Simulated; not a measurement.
# λ, α²F and ρ(T) of Ag-Au-Ag stack of (111) layers, part 2 of 3

Wanted: the electron–phonon coupling λ, α²F(ω) and the phonon-limited resistivity of Ag-Au-Ag stack of (111) layers, on meshes from cheap to dear.

DFT PBE, scalar-relativistic, plane waves, PAW; PAW set soft_1.

So far: Starting point; Relaxation.

## (3) Tight relaxation

Residual forces and stress shift phonon frequencies, so the cell is relaxed again, with tight thresholds and the mesh and smearing of this input.

The input, input.yaml:

```yaml
crystal:
  lattice:
    - [2.8506410579, 0.0, 0.0]
    - [-1.4253205289, 2.4687275732, 0.0]
    - [0.0, 0.0, 33.22235726]
  atoms:
    - { symbol: Ag, position: [0.0, 0.0, 0.160157571] }
    - { symbol: Au, position: [0.3333333333, 0.6666666667, 0.2364549252] }
    - { symbol: Ag, position: [0.6666666667, 0.3333333333, 0.3127522794] }
  periodic: [true, true, false]
kpoints:
  mp_grid: { grid: [12, 12, 1] }
hamiltonian:
  xc: pbe
  pseudopotentials: { kind: paw, paw: { folder: soft_1 } }
scf:
  occupations: { method: methfessel_paxton, width: 0.2 }
output:
  forces: true
  stress: true
  eigenvalues: true
  write_density: true
  write_potential: true
  elf: true
  volumetric_format: npy
relax:
  adjacent_minimum: "off"
  f_tol: 0.001
  max_steps: 60
  cell: { stress_2d_tol: 0.002 }
```

Run with:

```
dft run input.yaml --threads 8 --pin off --max-ram 20480MiB --backend cpu --events-out ev --progress --plain --runs-dir out
```

Numbers of over 12 decimals in the logs are rounded to 6 here.

Log:

```text
[the first part of the log is left out]
  E_paw        = -17643.850024  (= ΣΔE_a)
  E_vpaw       = -1399.217400  (= ΣTr[D̂ρ^β])
  E_aug_tail   = 0.002367  (compensation charges beyond the density's cutoff)
  E_ewald      = 114873.778380
  E_smearing   = 0.004275  (= −TS)
  E_closure    = -0.000000  (closes the sum)
  Σ components = -28331.756780   (vs F -28331.756780, Δ=0.00e0)
[...]
--- 2D stress c σ (N/m, compression-positive) ---
        0.000132       0.000000       0.000000
        0.000000       0.000132      -0.000000
        0.000000      -0.000000       0.000000
  P = ½ c Tr σ = 0.0001 N/m
--- Band table (eV; the first three rows and the last of 19) ---
[...]
° read free of the cell's end (the report's vacuum.weakly_bound_levels)
--- Relaxed structure (4 steps of the walk, 4 accepted, 1 SCFs on fresh bases) ---
[...]
cell:  # Å, volume = 233.7349 Å³
    - [2.850239, -2.886347343814292e-11, 0]
    - [-1.425120, 2.468379, 0]
    - [0, 0, 33.22235726]
  atoms:
    - { symbol: Ag, position: [0, 0, 0.160119] }
    - { symbol: Au, position: [0.333333, 0.666667, 0.236455] }
    - { symbol: Ag, position: [0.666667, 0.333333, 0.312791] }
```

Run time: 10 s. Hardware: 8 threads of Arm Neoverse V1, shared host; peak memory 0.81 GiB; 75 s of CPU time.

Little changed from the start: no atom moved by 0.005 Å and no cell edge by 0.1 %.

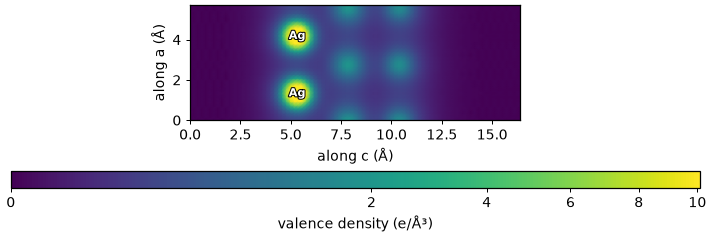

Valence density in the ca plane at fractional y = 0.000, with atoms of Ag within 0.2 Å of it. It is the smooth field of the valence electrons, not physical close to the nuclei. The map starts off the cell's origin, so that atoms lie inside it. The colour scale is stretched toward low values. The far vacuum is left out of the map.

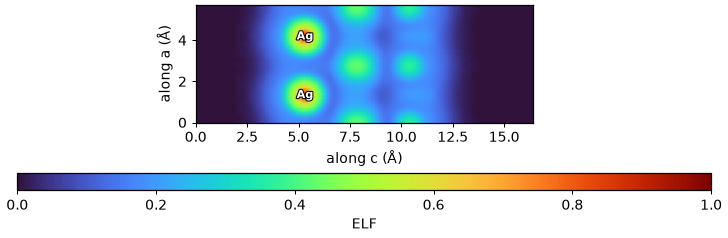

ELF in the ca plane at fractional y = 0.000, with atoms of Ag within 0.2 Å of it. It is the smooth field of the valence electrons, not physical close to the nuclei. The map starts off the cell's origin, so that atoms lie inside it. The far vacuum is left out of the map.

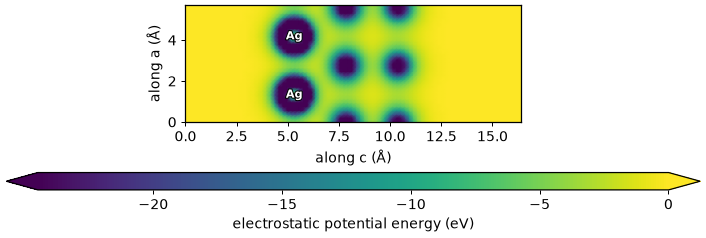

Electrostatic potential energy in the ca plane at fractional y = 0.000, with atoms of Ag within 0.2 Å of it. With pseudopotentials it is smooth inside the atoms' cores, unlike the true potential. The map starts off the cell's origin, so that atoms lie inside it. The far vacuum is left out of the map.

## (4) Lattice stability: q 2×2×1, k 6×6×1

Before any scattering is computed, the phonons show whether the structure is a minimum.

The input, input.yaml:

```yaml
crystal:
  lattice:
    - [2.8502390027, 0.0, 0.0]
    - [-1.4251195013, 2.4683793832, 0.0]
    - [0.0, 0.0, 33.22235726]
  atoms:
    - { symbol: Ag, position: [0.0, 0.0, 0.1601186725] }
    - { symbol: Au, position: [0.3333333333, 0.6666666667, 0.2364549252] }
    - { symbol: Ag, position: [0.6666666667, 0.3333333333, 0.3127911779] }
  periodic: [true, true, false]
kpoints:
  mp_grid: { grid: [6, 6, 1] }
hamiltonian:
  xc: pbe
  pseudopotentials: { kind: paw, paw: { folder: soft_1 } }
scf:
  occupations: { method: methfessel_paxton, width: 0.2 }
output:
  eigenvalues: true
phonons:
  method: dfpt
  qmesh: [2, 2, 1]
  temperatures: { t_max: 1000, t_step: 50 }
  qpath:
    path:
      - [0.0, 0.0, 0.0]
      - [0.5, 0.0, 0.0]
      - [0.33333333, 0.33333333, 0.0]
      - [0.0, 0.0, 0.0]
    npoints: 10
```

Log:

```text
Warning: crystal.symmetry: narrowed to the stabiliser of the run's FFT grids — unitary ops 12 → 6. A phonons.method: dfpt run fills in the rows of the dynamical matrix that it does not solve by its symmetry operations, which is exact only for operations that map its FFT grids onto themselves: filled in by any other, the frequencies could depend on the order in which like atoms are typed, or, by more than the grids' own error, on where the crystal sits among the grids' points. Excluded: 6 operations. The run can therefore solve more perturbations, solve them on more k-points, or both, and cost more. [rest of the remark cut]
[...]
Crystal: 3 atoms, lattice volume = 233.735 Å³
Basis set: ecut = 420 eV, 4587 PW (Γ), exchange–correlation on 40×40×450 points (8 copies of the dense FFT grid, shifted against one another)
Bands: 35, of which v1, the nominal top of the filled ones, is band 29 counted from 1 (28 counted from 0)
Symmetry: 12 space group operations
k-points: 7 of 36 (irreducible under 6 space group operations, time reversal used)
[...]
SCF iter   1: F=—  HF=-28332.316052 eV  |F-HF|=—  |Δ(HF+E_count)|=         —  Δρ=3.12e-2  dr2=2.87e0  ethr=3.10e-3  ⟨swp⟩=14.0  Hψ=1687  notcnv=0
[...]
SCF iter  15: F=-28331.666448 eV  HF=-28331.666448 eV  |F-HF|=3.20e-10  |Δ(HF+E_count)|=   2.04e-9  S|Δr|=    0.00e0  Δρ=7.11e-8  dr2=8.97e-12  ethr=1.00e-12  ⟨swp⟩=19.6  Hψ=2122  notcnv=0
SCF 1 converged in 15 iterations: F = -28331.666448 eV  dr2 = 8.97e-12
[...]
phonons: the bands overlap, so this run is a metal and interpolates without the dipole-dipole term. If the crystal is really an insulator or semiconductor, its LO-TO splitting is missing
NSCF: frozen V_eff on 7 k-points
[...]
DFPT response loops at q = (0, 0, 0) (fractional): preconditioner auto → none (partly filled bands, converged f_vac=0.732); β = 0.50; Broyden in place of MSR1
[...]
SCF converged after 15 iterations
Stability not checked: this state was not tested for a lower state beside it, because cold or Methfessel-Paxton smearing, or corrected tetrahedra, fill the levels in a way that the test cannot read (fill_not_monotonic; see scf.lower_state_search)
Free energy (F): -28331.666448 eV
[...]
Internal energy: -28331.639710 eV  (E = F + TS)
E sigma→0 (E₀):  -28331.659764 eV
Entropy (-TS):   -0.026739 eV (-8.913 meV/atom)
Fermi energy:    -4.533909 eV
[...]
--- Band table (eV; the first three rows and the last of 7) ---
  k-point 0: bands = [... 25 lower, -7.9717, -7.9717, -7.2737, -7.2737, -6.4055, -4.6471, -0.7154 (-0.7177°), -0.1946 (-0.2238°), ... 2 higher]
  k-point 1: bands = [... 25 lower, -8.1772, -7.9743, -7.3080, -7.2423, -5.6694, -3.1893, -0.1519 (-0.1533°), 0.5112 (0.4794°), ... 2 higher]
  k-point 2: bands = [... 25 lower, -7.7032, -7.3914, -7.1492, -5.9721, -3.9684, -0.4715, 1.5808 (1.5804°), 2.4187 (2.4108°), ... 2 higher]
  k-point 6: bands = [... 25 lower, -7.7794, -7.3368, -1.7716, -0.3788, -0.3788, 0.1239, 1.1580, 1.1580, ... 2 higher]
  ° read free of the cell's end (the report's vacuum.weakly_bound_levels)
--- Phonons (Γ-DFPT): 6 representative perturbations + reference (Σ response iterations 26) ---
  ASR residual: 7.588e-5 → 0.000e0 eV/Å²; symmetrization residual: 6.538e-6 eV/Å²
  The last average, over the group as it would stand without the narrowing to the FFT grids, took up to 9.434e-6 eV/Å² of the zone centre's force constants
  ASR residual per site (eV/Å²): 4.29e-5 7.59e-5 4.55e-5
  Γ frequencies (cm⁻¹): 0.00 0.00 0.00 20.45 22.12 22.12 38.19 38.19 97.91
--- Phonons (arbitrary-q DFPT): 2 irreducible q on the 2×2×1 mesh ---
  q = [0.0000, 0.0000, 0.0000] (star 1, of the zone-centre solve; hermiticity 3.60e-6, symmetrization 7.53e-11, taken by the last average 2.60e-6): 0.00 0.00 0.00 20.45 22.12 22.12 38.19 38.19 97.91
  q = [0.0000, -0.5000, 0.0000] (star 3, 9 solved perturbations on 13 of 36 k-point pairs; hermiticity 7.98e-6, symmetrization 4.14e-6, taken by the last average 7.27e-7): 41.97 48.05 50.34 65.22 91.69 92.20 146.98 160.67 164.89
  sum rule: each row above includes the acoustic sum rule's correction from the zone centre's row sums; it moved no ω² by more than (0.34 cm⁻¹)²
  mesh force constants: q→R imaginary residual 8.11e-18; ASR residual 7.588e-5 → 0.000e0 eV/Å²; symmetrization residual 4.441e-15 eV/Å²
  interpolated dispersion: 31 rows × 9 modes
  density of states and harmonic sums: on the 26×26×1 q-mesh, interpolated from the force constants of a 2×2×1 supercell (no non-analytic term)
  largest difference from the sums on the solved wave vectors: F 1.10e-1 eV, S 1.67e-4 and C_V 5.74e-5 eV/K
  zero-point energy: 0.047111 eV/cell   skipped modes (ω ≤ 0): 10, of them read as no rigid motion or as one in doubt: 7 (7.988e-2 modes/cell left out, lowest -8.17 cm⁻¹)   left out of the sums: 9.37e-3 of the cell's modes: C_V's classical limit lies that fraction below 3 k_B per atom; for a crystal, a wire or a layer, F and S can be off by more, and a phonons.interpolated_qmesh denser along its periods is the remedy for the sampling
```

It took 32 s on 8 threads; peak memory 1.2 GiB; 3.8 min of CPU time.

This step gave:

```
zero point energy                                                              : 0.04711 eV/cell
share of imaginary modes in the plain interpolation between solved wavevectors : 0.0076
highest frequency, solved or plainly interpolated                              : 164.9 cm⁻¹
```

Solved on the 2×2×1 mesh alone; all other wavevectors are interpolated. Phonon branches along the path, in cm⁻¹:

```
point  branch 1  branch 2  branch 3  branch 4  branch 5  branch 6  branch 7  branch 8  branch 9
    Γ         0         0         0        20        22        22        38        38        98
    M        42        48        50        65        92        92       147       161       165
    K        50        51        51       117       117       138       140       140       142
    Γ         0         0         0        20        22        22        38        38        98
```

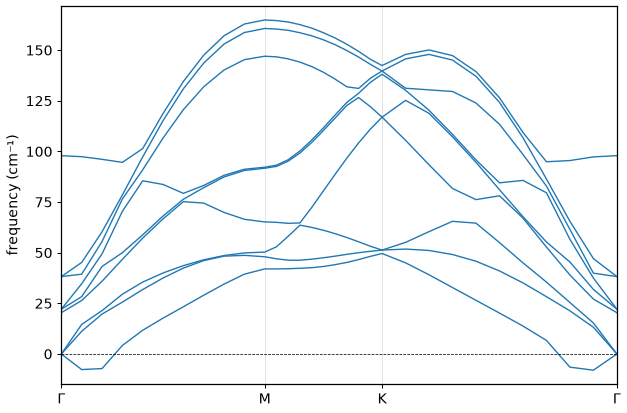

Phonon branches along the path.

Among the solved wavevectors the lowest mode, translations apart, is 20.4 cm⁻¹, so these are real on this k mesh.

## (5) Electron–phonon run: q 3×3×1, k 9×9×1, scattering 18×18×1

Phonons, couplings and the Boltzmann equation in one run.

Edit input.yaml of step 4 so:

```diff
@@ -11,3 +11,3 @@
 kpoints:
-  mp_grid: { grid: [6, 6, 1] }
+  mp_grid: { grid: [9, 9, 1] }
 hamiltonian:
@@ -21,3 +21,3 @@
   method: dfpt
-  qmesh: [2, 2, 1]
+  qmesh: [3, 3, 1]
   temperatures: { t_max: 1000, t_step: 50 }
@@ -30 +30,4 @@
     npoints: 10
+  electrical_resistivity:
+    mesh: [18, 18, 1]
+    temperatures: [20.0, 50.0, 77.0, 100.0, 150.0, 200.0, 300.0, 400.0, 600.0, 800.0]
```

Log:

```text
[...]
Crystal: 3 atoms, lattice volume = 233.735 Å³
Basis set: ecut = 420 eV, 4587 PW (Γ), exchange–correlation on 40×40×450 points (8 copies of the dense FFT grid, shifted against one another)
Bands: 35, of which v1, the nominal top of the filled ones, is band 29 counted from 1 (28 counted from 0)
Symmetry: 12 space group operations
k-points: 12 of 81 (irreducible under 6 space group operations, time reversal used)
[...]
SCF iter   1: F=—  HF=-28332.366752 eV  |F-HF|=—  |Δ(HF+E_count)|=         —  Δρ=2.81e-2  dr2=2.07e0  ethr=3.10e-3  ⟨swp⟩=13.9  Hψ=2999  notcnv=0
[...]
SCF iter  13: F=-28331.796358 eV  HF=-28331.796358 eV  |F-HF|=2.18e-11  |Δ(HF+E_count)|=  6.77e-10  S|Δr|=    0.00e0  Δρ=5.56e-8  dr2=4.91e-12  ethr=1.00e-12  ⟨swp⟩=22.2  Hψ=3489  notcnv=0
SCF 1 converged in 13 iterations: F = -28331.796358 eV  dr2 = 4.91e-12
[...]
WARN: eigensolver did not converge (k=7): 1 band(s) unlocked after 2 eigensolves, warm-restarted (20 sweeps on the last) at ethr=2.86e-12 eV (storage-precision floor; scheduled 1.00e-12 eV) (lowest unlocked band 34, counted from 0; max residual 1.30e-4 eV among the unlocked bands, 1.30e-4 eV over every band; other slots of this pass that fall short are told together in one closing line; warning suppressed until the next SCF loop or pass starts)
WARN: eigensolver did not converge in 2 slots of this pass, the one above among them; of largest residual over every band (k=7): 1 band(s) unlocked (lowest unlocked band 34, counted from 0; max residual 1.30e-4 eV among the unlocked bands, 1.30e-4 eV over every band); of lowest unlocked band (k=7): band 34
[...]
k-points: 12 of 81
SCF iter   1: F=—  HF=-28332.366752 eV  |F-HF|=—  |Δ(HF+E_count)|=         —  Δρ=2.81e-2  dr2=2.07e0  ethr=3.10e-3  ⟨swp⟩=13.9  Hψ=2999  notcnv=0
[...]
SCF iter  13: F=-28331.796358 eV  HF=-28331.796358 eV  |F-HF|=6.04e-10  |Δ(HF+E_count)|=  6.84e-10  S|Δr|=    0.00e0  Δρ=5.52e-8  dr2=4.83e-12  ethr=1.00e-12  ⟨swp⟩=4.1  Hψ=1276  notcnv=0
SCF 2 converged in 13 iterations: F = -28331.796358 eV  dr2 = 4.83e-12
[...]
SCF converged after 13 iterations
[...]
Free energy (F): -28331.796358 eV
[...]
Internal energy: -28331.790552 eV  (E = F + TS)
E sigma→0 (E₀):  -28331.794907 eV
Entropy (-TS):   -0.005807 eV (-1.936 meV/atom)
Fermi energy:    -4.480552 eV
[...]
--- Band table (eV; the first three rows and the last of 12) ---
  k-point 0: bands = [... 25 lower, -7.8572, -7.8572, -7.0493, -7.0493, -6.3038, -4.5431, -0.6600 (-0.6628°), -0.1677 (-0.1998°), ... 2 higher]
  k-point 1: bands = [... 25 lower, -7.9682, -7.8442, -7.1256, -7.0689, -5.9264, -3.8023, -0.4096 (-0.4118°), 0.1471 (0.1136°), ... 2 higher]
  k-point 2: bands = [... 25 lower, -8.0612, -7.6703, -7.1219, -6.8769, -5.1069, -2.2307, 0.3555 (0.3543°), 1.0869 (1.0495°), ... 2 higher]
  k-point 11: bands = [... 25 lower, -7.6276, -7.1396, -1.5512, -0.2012, -0.2012, 0.2440, 1.2655, 1.2655, ... 2 higher]
  ° read free of the cell's end (the report's vacuum.weakly_bound_levels)
[...]
ASR residual: 6.082e-5 → 0.000e0 eV/Å²; symmetrization residual: 3.027e-7 eV/Å²
[...]
ASR residual per site (eV/Å²): 3.26e-5 6.08e-5 3.25e-5
  Γ frequencies (cm⁻¹): 0.00 0.00 0.00 24.97 24.97 37.31 37.31 72.29 95.42
--- Phonons (arbitrary-q DFPT): 3 irreducible q on the 3×3×1 mesh ---
[...]
q = [0.3333, 0.3333, 0.0000] (star 2, 6 solved perturbations in 192 linear systems a pass and spin channel, the states on 45 of 81 k-point pairs; hermiticity 1.61e-6, symmetrization 8.47e-7, taken by the last average 2.99e-9): 50.82 50.82 57.15 120.04 120.04 129.50 136.83 136.83 140.08
[...]
interpolated dispersion: 31 rows × 9 modes
[...]
zero-point energy: 0.048797 eV/cell   skipped modes (ω ≤ 0): 3   left out of the sums: 4.57e-4 of the cell's modes: C_V's classical limit lies that fraction below 3 k_B per atom; for a crystal, a wire or a layer, F and S can be off by more, and a phonons.interpolated_qmesh denser along its periods is the remedy for the sampling
--- Electrical resistivity: potentials and phonons of a 3×3×1 supercell ---
  scattering by harmonic phonons alone, with no dipole-dipole term; scattering by other electrons, impurities, surfaces and spin disorder is left out, and so is spin–orbit coupling
  the resistivity is that of a variational response, whose dependence on the energy is improved iteratively
  tensors lie in the sheet's plane, the Hall coefficient along its normal; that, the resistivity and the plasma energy are of the whole cell, vacuum included; the cell is 33.222 Å high
  at the Fermi level of each mesh (of a tensor half of its trace):
           mesh   spin    states/(eV spin)  plasma energy (eV)         λ      λ_tr    ħω_log (meV)
        18×18×1                     0.4651              4.2948    0.2482    0.1589           5.396
          9×9×1                     0.4505              4.1822    0.2363    0.1555           5.501
  resistivity on the deck's mesh, µΩ·cm:
     T (K)       trace/2  mesh converged            xx            yy            zz    lowest order   relaxation time
     20.00     1.3586e-1              no     1.3586e-1     1.3586e-1      0.0000e0       2.0359e-1         2.1589e-1
     50.00      1.0299e0              no      1.0299e0      1.0299e0      0.0000e0        1.2008e0          1.5269e0
     77.00      2.0038e0              no      2.0038e0      2.0038e0      0.0000e0        2.2326e0          2.9312e0
    100.00      2.8238e0              no      2.8238e0      2.8238e0      0.0000e0        3.1006e0          4.0996e0
    150.00      4.5461e0              no      4.5461e0      4.5461e0      0.0000e0        4.9382e0          6.5474e0
    200.00      6.2246e0              no      6.2246e0      6.2246e0      0.0000e0        6.7450e0          8.9345e0
    300.00      9.5580e0              no      9.5580e0      9.5580e0      0.0000e0        1.0369e1          1.3683e1
    400.00      1.2913e1              no      1.2913e1      1.2913e1      0.0000e0        1.4052e1          1.8468e1
    600.00      1.9725e1              no      1.9725e1      1.9725e1      0.0000e0        2.1556e1          2.8211e1
    800.00      2.6603e1              no      2.6603e1      2.6603e1      0.0000e0        2.9207e1          3.8096e1
  sheet resistance at 20 K: 0.4089 Ω
  mean free path at 20 K (of a tensor half of its trace): 2829 nm by what each carries, 2221 by the Fermi surface alone
  Hall coefficient in a weak field at 20 K (along the normal): -3.968e-10 m³/C (as a tensor it moves by 25.6 % between the two finest meshes); by each state's relaxation time: -2.567e-10 m³/C; by a constant relaxation time: -4.738e-10 m³/C
  sheet resistance at 50 K: 3.100 Ω
[...]
sheet resistance at 77 K: 6.031 Ω
[...]
sheet resistance at 100 K: 8.500 Ω
[...]
sheet resistance at 150 K: 13.68 Ω
[...]
sheet resistance at 200 K: 18.74 Ω
[...]
sheet resistance at 300 K: 28.77 Ω
[...]
sheet resistance at 400 K: 38.87 Ω
[...]
sheet resistance at 600 K: 59.37 Ω
[...]
sheet resistance at 800 K: 80.08 Ω
[...]
the resistivity times a path that all electrons share, by the Fermi surface of the deck's mesh alone (half of the trace): 3.018e-15 Ω·m²
  not converged in the mesh (λ; λ_tr; the resistivity at 20 K by 10.27 %; the resistivity at 50 K by 4.84 %; the resistivity at 77 K by 3.67 %; the resistivity at 100 K by 3.23 %; the resistivity at 150 K by 2.80 %; the resistivity at 200 K by 2.59 %; the resistivity at 300 K by 2.38 %; the resistivity at 400 K by 2.50 %; the resistivity at 600 K by 2.74 %; the resistivity at 800 K by 2.94 %): between neighbouring me [...]
  vibrations of 9 cells: unjudged by the run; compare a larger repeat
  the changes of the potential over all sites missed a rigid shift's by 0.14 % (the site terms' by 0.01 %)
```

It took 2.4 min on 8 threads; peak memory 2.8 GiB.

Numbers from this step:

```
zero point energy                                                              : 0.04880 eV/cell
share of imaginary modes in the plain interpolation between solved wavevectors : 0
highest frequency, solved or plainly interpolated                              : 164.3 cm⁻¹
cell height                                                                    : 33.22 Å
sheet resistance 300K                                                          : 28.77 Ω/square, mean in the plane
resistivity at 300 K                                                           : 9.558 μΩ cm, mean of the axes, of the whole cell with its vacuum
coupling constant λ                                                            : 0.2482
density of states at the Fermi level                                           : 0.4651 states/eV a spin and cell
log mean phonon energy ħω_log                                                  : 5.396 meV
transport coupling constant λ_tr                                               : 0.1589, 0.1589, 0 (xx, yy, zz)
Drude plasma energy                                                            : 4.295, 4.295, 0 eV (xx, yy, zz), of the whole cell with its vacuum
second-moment phonon energy ħω₂                                                : 8.879 meV, from the broadened α²F curve
```

The self-energy step met imaginary modes, so this run fell back to plain Fourier phonons and is not comparable with runs that kept it. Some states were left unconverged by the eigensolver. By its own test the run is not converged in the mesh. λ = 0.248 and 28.8 Ω per square at 300 K.

(Part 2 of 3 ends here.)

[Logs are printed without paths, hosts, clocks, repeated set-up lines and the standing remarks that a program may print on its own settings, such as how far it seeks lower states.]

[Hosts, paths, dates, database ids (printed as entryN), source tags and the programs' standing remarks are cut or masked in the printed files.]
